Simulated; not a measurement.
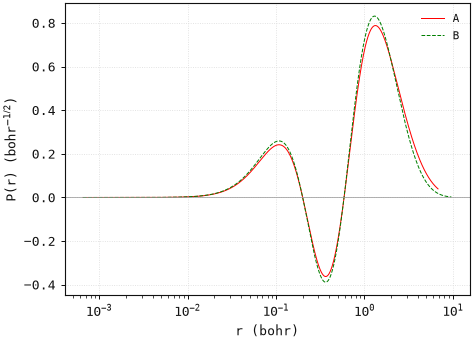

The neutral iridium atom was computed in two configurations: [Xe] 4f14 5d7 6s2; [Xe] 4f14 5d9. The calculation used the in-house radial solver at this level: scalar-relativistic Kohn-Sham, PBE, spin-unpolarised, spherical densities, finite nucleus.

The plot shows P(r) = r R(r) of the 5d orbital in both runs (large components where relativistic).

> Which curve belongs to which run?

A is [Xe] 4f14 5d9 (⟨r⟩ = 1.87 bohr, eigenvalue −3.93 eV); B is [Xe] 4f14 5d7 6s2 (⟨r⟩ = 1.72 bohr, eigenvalue −7.15 eV). The orbital is smaller where the other electrons screen the nucleus less.

Of two timed runs behind this, the shorter took 0.16 s of wall time and the longer 0.18 s, on one thread (processor not recorded).
